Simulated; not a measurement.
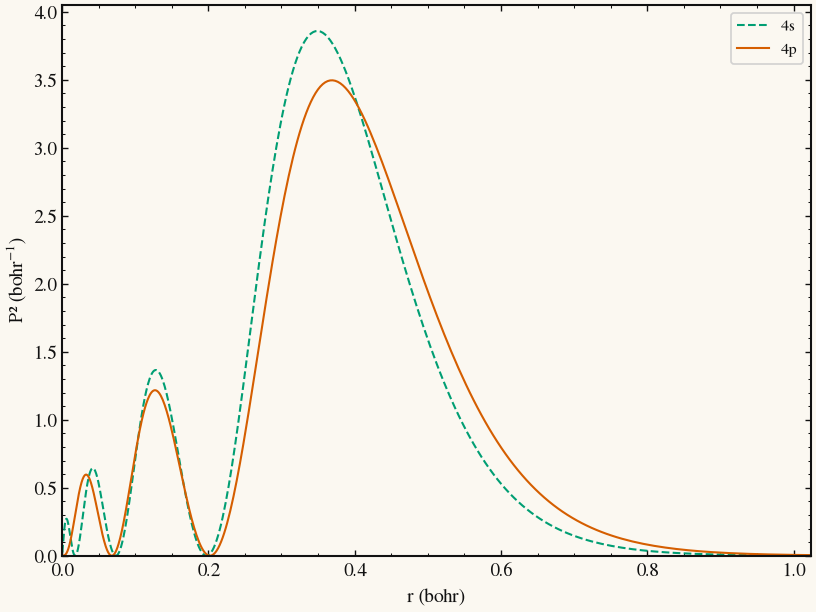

The Po¹⁷⁺ ion in the configuration [Kr] 4d10 4f14 5s2 5p5. Method: scalar-relativistic Kohn-Sham, PBE, spin-unpolarised, spherical densities, point nucleus; computed with the in-house radial solver.

The plot shows the radial probability densities P² of 4s and 4p.

Q: What does the plot show?

Answer: 4s: outer maximum at 0.349 bohr, ⟨r⟩ = 0.369 bohr, 3 nodes, eigenvalue −1304 eV; 4p: outer maximum at 0.369 bohr, ⟨r⟩ = 0.394 bohr, 2 nodes, eigenvalue −1072 eV.

The run behind this took 0.24 s (wall time) on one thread (processor not recorded).
